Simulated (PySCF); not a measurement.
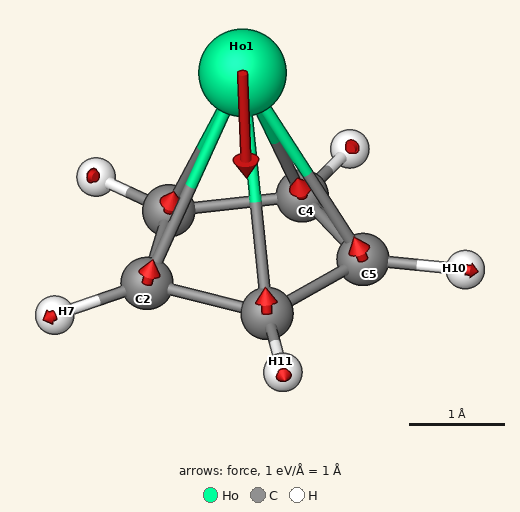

Starting geometry of C5H5Ho (charge +2) with the computed forces as red arrows. The picture is a ball-and-stick view, seen from a free direction.

Theory: PySCF 2.14.0, RKS PBE0, Ho lcecp-1-SVP with ECP56, C def2-SVP, H def2-SVP; non-relativistic Hamiltonian with scalar-relativistic core potentials; density fitting.

Input
```
mol = gto.M(atom='''
Ho     0.00000    -0.00000    -0.63752
C      1.21000    -0.00000     1.61278
C      0.37391     1.15078     1.61278
C     -0.97891     0.71122     1.61278
C     -0.97891    -0.71122     1.61278
C      0.37391    -1.15078     1.61278
H      2.29997    -0.00001     1.66278
H      0.71074     2.18740     1.66278
H     -1.86071     1.35189     1.66278
H     -1.86072    -1.35188     1.66278
H      0.71072    -2.18740     1.66278''',
    basis={'Ho': 'lcecp-1-SVP', 'C': 'def2-SVP', 'H': 'def2-SVP'},
    ecp={'Ho': 'lcecp-1-SVP'},
    charge=2, spin=0)
mf = dft.RKS(mol, xc='PBE0')
mf.grids.atom_grid = (50, 194)  # f atoms: at least (60, 302), unpruned
mf = mf.density_fit()  # Ho AutoAux, C def2-universal-JKFIT, H def2-universal-JKFIT
mf.conv_tol = 1e-08; mf.max_cycle = 55
mf.kernel(dm0)
# quasi-Newton relaxation in Cartesian coordinates to a largest gradient under 0.00045 Eh/bohr, steps kept in the point group
```

Command:
```bash
OMP_NUM_THREADS=2 python run.py
```

> Is this structure relaxed? If not, where do the atoms go?

It isn't relaxed: the largest force vector, on Ho1, is 1.33 eV/Å. The atoms end up moving mostly along the starting forces (cosine between the two patterns 0.88). Over 5 geometry steps the energy falls by 0.054 eV. The largest force component goes from 1.3 to 0.0027 eV/Å. The largest move after the best rigid fit is that of Ho1, 0.072 Å. Largest moves by element: Ho 0.072 Å, H 0.012 Å, C 0.004 Å. Near-neighbour distances that change, for instance: Ho1–C2 2.555 → 2.489 Å, C2–H7 1.091 → 1.096 Å.

Timing: the PySCF run behind this (11 atoms in its input) took 33 s of wall time on 2 threads of Intel Xeon 6975P-C (Granite Rapids). The host was shared, so the time is rough.
